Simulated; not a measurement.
**CH7AlSi2: single point from an input written key by key**

A script is to give a single point from an input written key by key; the system is CH7AlSi2.

Computed with an electronic-structure code, driven from Python. Level of theory: PBE0/def2-SVP.

**1. The system**

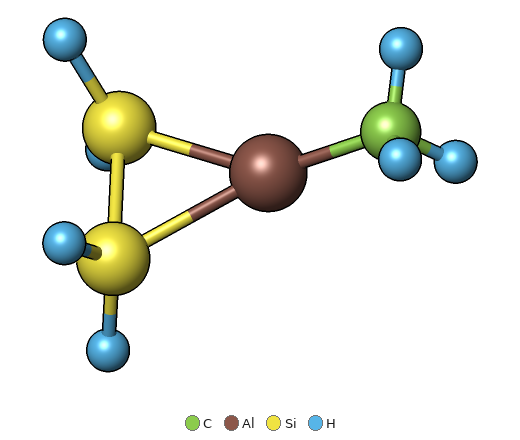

The starting structure, viewed from a chosen angle; carbon green, aluminium brown, silicon yellow, hydrogen blue.

No structure file is read: the coordinates are typed or built in the script.

**2. Script**

deck_ch7alsi2.py reads:

```python
"""CH7AlSi2 through the session interface."""

import dft as az

DECK = """
crystal:
  periodic: [false, false, false]
  atoms:
    - { symbol: C, position_ang: [-1.2201, 1.9582, -0.5896] }
    - { symbol: Al, position_ang: [-0.4925, 0.2143, -0.1967] }
    - { symbol: Si, position_ang: [0.3984, -1.2715, 1.4046] }
    - { symbol: Si, position_ang: [1.2668, -1.3982, -0.6479] }
    - { symbol: H, position_ang: [-0.6516, 2.4997, -1.3928] }
    - { symbol: H, position_ang: [-1.2802, 2.6344, 0.3201] }
    - { symbol: H, position_ang: [-2.2784, 1.8795, -0.9719] }
    - { symbol: H, position_ang: [-0.3796, -2.3928, 1.7968] }
    - { symbol: H, position_ang: [1.4014, -0.6698, 2.4013] }
    - { symbol: H, position_ang: [2.5642, -0.8933, -0.7718] }
    - { symbol: H, position_ang: [0.737, -2.6176, -1.3317] }
basis:
  gaussian: { orbitals: def2-SVP }
hamiltonian:
  xc: pbe0
"""


def main() -> None:
    session = az.Session.from_yaml(DECK)
    summary = session.plan(threads=1).execute().report

    for key in ("converged", "free_energy_ev", "reference_energy_ev", "n_frozen", "n_occupied", "n_virtual"):
        print(f"{key:22s} {summary[key]}")
    symbols = ["C", "Al", "Si", "Si", "H", "H", "H", "H", "H", "H", "H"]


if __name__ == "__main__":
    main()
```

**3. Launch**

Run with:

```
$ python deck_ch7alsi2.py
```

Standard output:

```text
converged              True
free_energy_ev         -23482.518442125503
reference_energy_ev    -23482.518442125503
n_frozen               0
n_occupied             [27, 27]
n_virtual              [76, 76]
```

Run time: 4 s. Hardware: 1 thread of Arm Neoverse V1, shared host; peak memory 0.24 GiB.

**4. The run's own record**

The report of the run holds:

```tsv
item	value
SCF cycles in all	17
orbitals	103
total energy (eV)	-23482.51844
```

**5. Again, from the shell**

The engine's input of that run, saved to a file, gives the whole log.

input.yaml reads:

```yaml
crystal:
  periodic: [false, false, false]
  atoms:
    - { symbol: C, position_ang: [-1.2201, 1.9582, -0.5896] }
    - { symbol: Al, position_ang: [-0.4925, 0.2143, -0.1967] }
    - { symbol: Si, position_ang: [0.3984, -1.2715, 1.4046] }
    - { symbol: Si, position_ang: [1.2668, -1.3982, -0.6479] }
    - { symbol: H, position_ang: [-0.6516, 2.4997, -1.3928] }
    - { symbol: H, position_ang: [-1.2802, 2.6344, 0.3201] }
    - { symbol: H, position_ang: [-2.2784, 1.8795, -0.9719] }
    - { symbol: H, position_ang: [-0.3796, -2.3928, 1.7968] }
    - { symbol: H, position_ang: [1.4014, -0.6698, 2.4013] }
    - { symbol: H, position_ang: [2.5642, -0.8933, -0.7718] }
    - { symbol: H, position_ang: [0.737, -2.6176, -1.3317] }
basis:
  gaussian: { orbitals: def2-SVP }
hamiltonian:
  xc: pbe0
```

Run with:

```
$ dft run input.yaml --threads 1 --pin off --max-ram 4096MiB --backend cpu --events-out ev --progress --plain --runs-dir out
```

Standard output:

```text
Warning: RAYON_NUM_THREADS=1 ignored (pool sized by the plan → 1); use --threads N
Engine: dft, aarch64-unknown-linux-gnu
Functional definition: PBE0
  parameter a = 0.25
  parameter kappa = 0.804
  parameter beta = 0.06672455060314922
  exchange = (1 - a)*pbe_x(kappa = kappa, mu = beta*pi^2/3) + a*exact_x
  correlation = pbe_c(beta = beta)
1001 factors; integrals over basis functions are off by at most 1.1e-3 eV
mean field evaluation 1: about -23477.6309 eV, gradient 4.3e1 eV
mean field evaluation 2: about -23475.8822 eV, gradient 4.7e1 eV
mean field evaluation 4: about -23482.4267 eV, gradient 2.0e0 eV
mean field evaluation 8: about -23482.5184 eV, gradient 9.5e-2 eV
mean field evaluation 16: about -23482.5184 eV, gradient 2.4e-5 eV
mean field -23482.51841001 eV, -862.9666345453 hartree, gradient 2.4e-5 eV, S^2 0.000000; 0 other end points of the search recorded, 0 dependent functions left out
reference -23482.51844213 eV, -862.9666357254 hartree; 27, 27 occupied and 76, 76 virtual orbitals, 1001 factors
Total energy: -23482.51844213 eV, -862.9666357254 hartree
```

Run time: 3.9 s. Hardware: 1 thread of Arm Neoverse V1, shared host; peak memory 0.19 GiB.

Script and command line differ by 0.000 meV in the energy.

**6. What came out**

```
    quantity           value
total energy  -23482.5184 eV
```

**Reading.** The run converged in 17 cycles with 103 orbitals. The geometry is a force-field or estimated start, not a minimum of this method, and the basis set is short of its limit.
